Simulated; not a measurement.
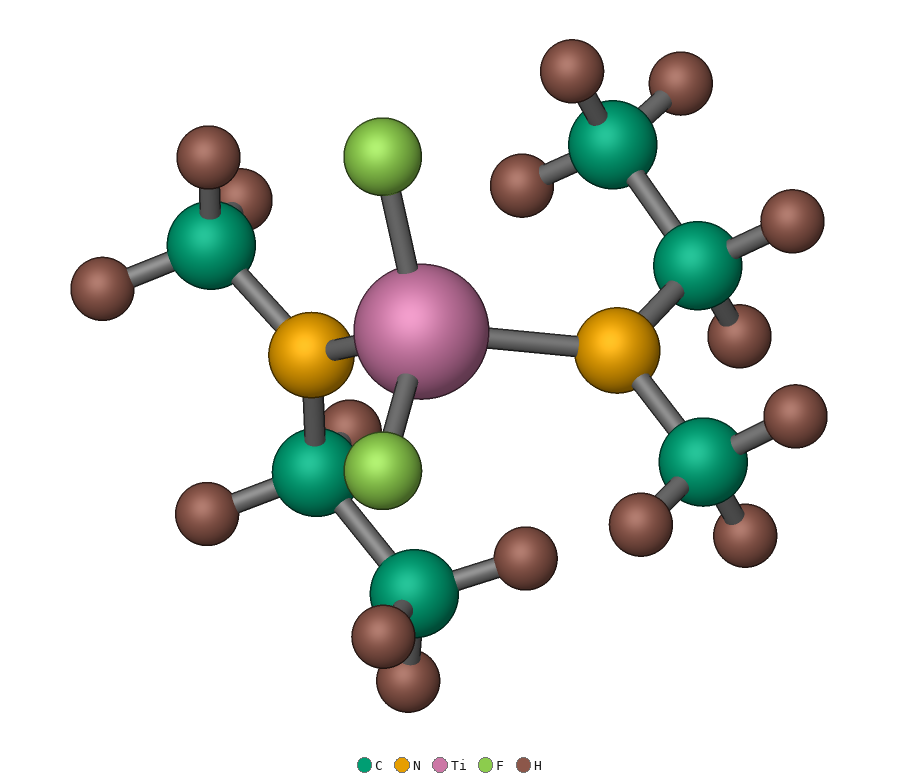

Source: calculation with the program.

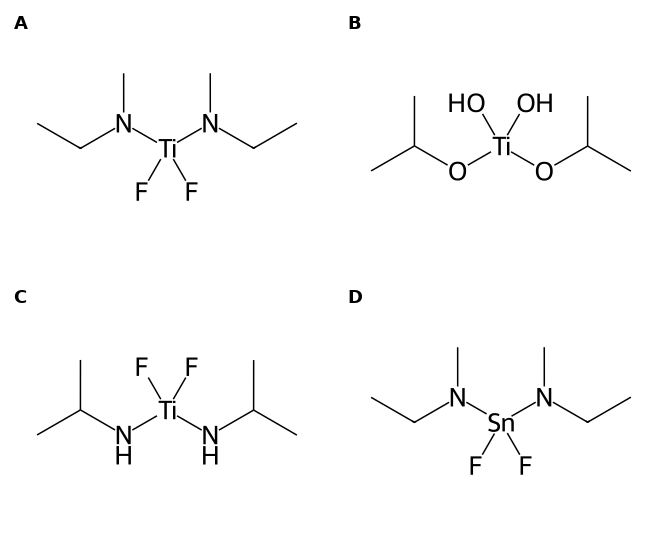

Question: Which structural formula matches the 3D model?

Answer: A, `CC[N](C)[Ti]([F])([F])[N](C)CC`.

Time and hardware: 4 timed runs behind this took 19 s to 1.9 min of wall time each, on one NVIDIA H100 GPU, with 10 to 11 threads of AMD EPYC 7R13. Shared hosts; development build.
